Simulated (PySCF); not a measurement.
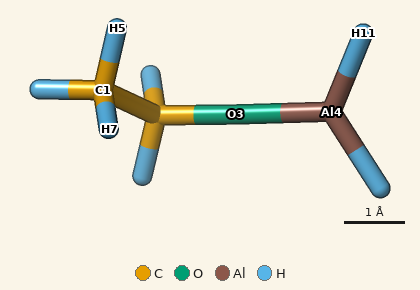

The starting structure (stick view, seen at a tilt; atoms are numbered from 1 in the order of the input). Sticks mark near contacts.

## Run report: C₂H₇AlO, geometry relaxation

System: C₂H₇AlO, SMILES CC[O][AlH2].
Method: PBE0-D3(BJ)/def2-SVP geometry optimisation, gas phase (PySCF 2.14.0).

Output
```
step   0  E = -397.61214995  max force = 0.026610
step   1  E = -397.61657322  max force = 0.005141
step   2  E = -397.61683500  max force = 0.001449
step   3  E = -397.61685073  max force = 0.000461
step   4  E = -397.61685645  max force = 0.000320
optimisation converged
```

Trajectory as extended XYZ (Å, eV, eV/Å), 5 frames, from step=0 to step=4
```
11
Properties=species:S:1:pos:R:3:forces:R:3 step=0 energy=-10819.57770
C    -1.5443    0.2176    0.1511   -0.7218   0.6806  -0.8235
C    -0.5551   -0.5453   -0.6756    0.9449   0.4425   0.9216
O     0.7415   -0.2138   -0.3094    0.6331   0.1639   0.1164
Al    2.2887    0.2462    0.1981   -1.3683  -0.4019  -0.3761
H    -1.4209    1.3037   -0.0138    0.0625  -0.1177   0.0832
H    -2.5777   -0.0215   -0.1564    0.0526  -0.0864   0.1433
H    -1.4258    0.0196    1.2045    0.0650  -0.2134   0.7441
H    -0.6821   -1.6103   -0.5269   -0.2860  -0.8043  -0.0830
H    -0.6792   -0.3132   -1.7199   -0.2883   0.0569  -0.9760
H     3.2260   -0.8232    0.7319    0.6417  -0.7681   0.3316
H     2.6670    1.7146    0.1407    0.2648   1.0478  -0.0815
11
Properties=species:S:1:pos:R:3:forces:R:3 step=1 energy=-10819.69806
C    -1.5837    0.2064    0.0386    0.1615   0.0049   0.2000
C    -0.5075   -0.5216   -0.7431   -0.1857  -0.0926  -0.1974
O     0.7600   -0.1607   -0.3399   -0.0020   0.0364  -0.0122
Al    2.2283    0.3532    0.2791    0.2384   0.0418   0.0773
H    -1.5020    1.2926   -0.1117   -0.0074   0.0475   0.0022
H    -2.5854   -0.1126   -0.2755   -0.1051  -0.0426  -0.0419
H    -1.4778    0.0024    1.1194   -0.0341   0.0140  -0.1145
H    -0.6491   -1.6176   -0.6313    0.0563   0.1005   0.0001
H    -0.6391   -0.3030   -1.8258    0.0779  -0.0392   0.1572
H     3.2141   -0.7664    0.8677   -0.1275   0.1939  -0.0793
H     2.5996    1.9152    0.2379   -0.0722  -0.2644   0.0086
11
Properties=species:S:1:pos:R:3:forces:R:3 step=2 energy=-10819.70519
C    -1.5838    0.2086    0.0413    0.0266  -0.0004   0.0151
C    -0.5102   -0.5214   -0.7437   -0.0745  -0.0290  -0.0557
O     0.7591   -0.1653   -0.3397    0.0577   0.0184   0.0366
Al    2.2313    0.3425    0.2772    0.0475   0.0439   0.0076
H    -1.5001    1.2970   -0.1025   -0.0020  -0.0073  -0.0017
H    -2.5884   -0.1078   -0.2792    0.0001   0.0038  -0.0041
H    -1.4846   -0.0016    1.1182   -0.0078  -0.0101  -0.0123
H    -0.6488   -1.6149   -0.6343   -0.0005   0.0113   0.0107
H    -0.6310   -0.3015   -1.8225    0.0012  -0.0040   0.0238
H     3.2328   -0.7394    0.8678   -0.0400   0.0070  -0.0217
H     2.5810    1.8915    0.2324   -0.0084  -0.0335   0.0015
11
Properties=species:S:1:pos:R:3:forces:R:3 step=3 energy=-10819.70561
C    -1.5841    0.2062    0.0423   -0.0028   0.0008  -0.0098
C    -0.5091   -0.5211   -0.7420   -0.0077   0.0007  -0.0092
O     0.7605   -0.1592   -0.3384   -0.0084   0.0229   0.0109
Al    2.2333    0.3518    0.2747   -0.0048  -0.0237  -0.0054
H    -1.5031    1.2948   -0.1013    0.0001  -0.0051   0.0018
H    -2.5878   -0.1123   -0.2803    0.0079   0.0073   0.0002
H    -1.4869   -0.0053    1.1185   -0.0024  -0.0086   0.0082
H    -0.6440   -1.6141   -0.6296    0.0054  -0.0059   0.0086
H    -0.6298   -0.3035   -1.8201   -0.0057   0.0011  -0.0096
H     3.2168   -0.7442    0.8589    0.0196  -0.0062   0.0066
H     2.5914    1.8948    0.2326   -0.0012   0.0167  -0.0024
11
Properties=species:S:1:pos:R:3:forces:R:3 step=4 energy=-10819.70577
C    -1.5849    0.2055    0.0426    0.0017   0.0001   0.0012
C    -0.5095   -0.5209   -0.7417    0.0014  -0.0057  -0.0073
O     0.7601   -0.1588   -0.3374   -0.0097   0.0165   0.0095
Al    2.2341    0.3509    0.2742   -0.0008  -0.0098  -0.0063
H    -1.5032    1.2941   -0.0993    0.0014  -0.0003   0.0034
H    -2.5882   -0.1115   -0.2817    0.0001   0.0027  -0.0024
H    -1.4891   -0.0081    1.1187   -0.0026  -0.0046   0.0016
H    -0.6440   -1.6142   -0.6290    0.0048  -0.0011   0.0036
H    -0.6305   -0.3029   -1.8198   -0.0007  -0.0016  -0.0030
H     3.2233   -0.7415    0.8581    0.0052  -0.0036   0.0003
H     2.5891    1.8953    0.2305   -0.0008   0.0073  -0.0006
```

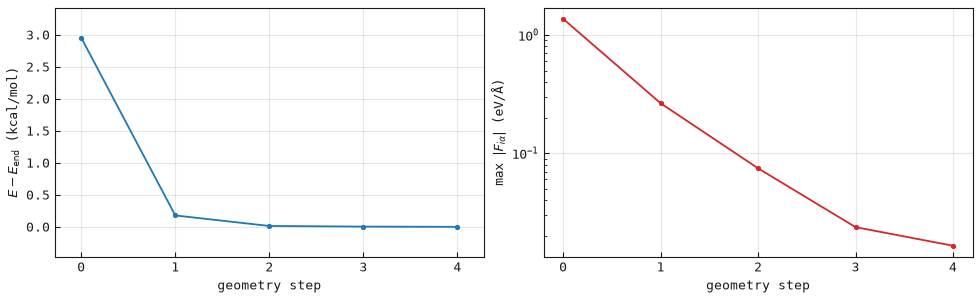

Progress of the relaxation, step by step (steps are counted from 0).

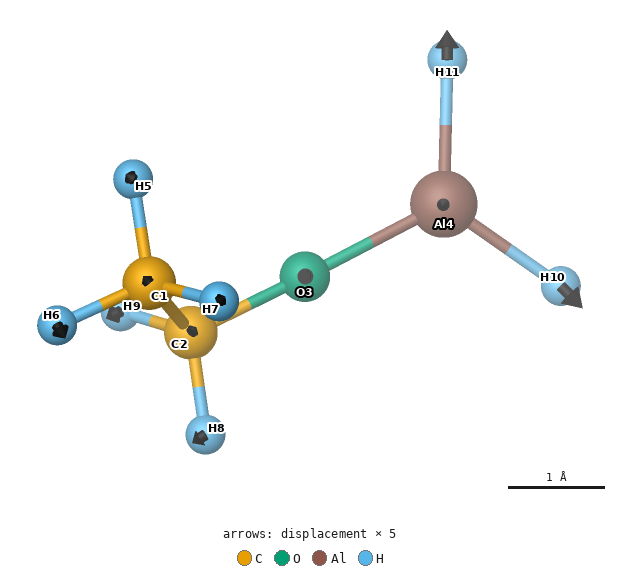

The starting structure with the displacements as black arrows, magnified 5 times (ball-and-stick view, seen at a tilt). The two geometries are laid on each other by the best rigid fit. The atom that moves furthest after the best rigid fit is H10 (0.066 Å). By element the largest moves are H 0.066 Å, O 0.028 Å, C 0.020 Å, Al 0.018 Å. Distances before and after: Al4–H10 1.519 → 1.585 Å, C2–H8 1.083 → 1.107 Å, C1–H7 1.078 → 1.101 Å, C1–C2 1.498 → 1.516 Å. Among the angles that change: H8–C2–H9 109.4° → 106.3°, H5–C1–H6 106.0° → 108.3°, C2–O3–Al4 177.0° → 174.7°. After 4 geometry steps the energy has fallen by 2.95 kcal/mol. The largest force component goes from 1.4 to 0.017 eV/Å. (Atoms are counted from 1 in the order of the input.)

This output came from the following input.

The input
```
{"job": {"xc": "PBE0", "basis": "def2-SVP", "d3": "d3bj", "grid": 1, "shake": 0.01, "kind": "geom"}, "charge": 0, "multiplicity": 1}
C     -1.544320     0.217600     0.151090
C     -0.555060    -0.545340    -0.675570
O      0.741490    -0.213820    -0.309420
Al     2.288690     0.246150     0.198130
H     -1.420870     1.303660    -0.013840
H     -2.577730    -0.021520    -0.156390
H     -1.425750     0.019640     1.204450
H     -0.682080    -1.610330    -0.526880
H     -0.679220    -0.313180    -1.719890
H      3.225980    -0.823230     0.731850
H      2.666990     1.714550     0.140730
```

The first line tells a small driver script what to run in PySCF; the rest is the geometry in Å.

Launched with:
```bash
OMP_NUM_THREADS=1 python <driver script> task.json out
```

Results in brief

```csv
quantity,value
outcome,converged
total energy,−397.616856 hartree
dipole moment,1.08 D
point group,C1
hardware,"1 CPU thread, shared host"
wall time,19 s
peak memory,0.39 GiB
```

Hardware used: one thread of Arm Neoverse N1. The machine was shared with other jobs.
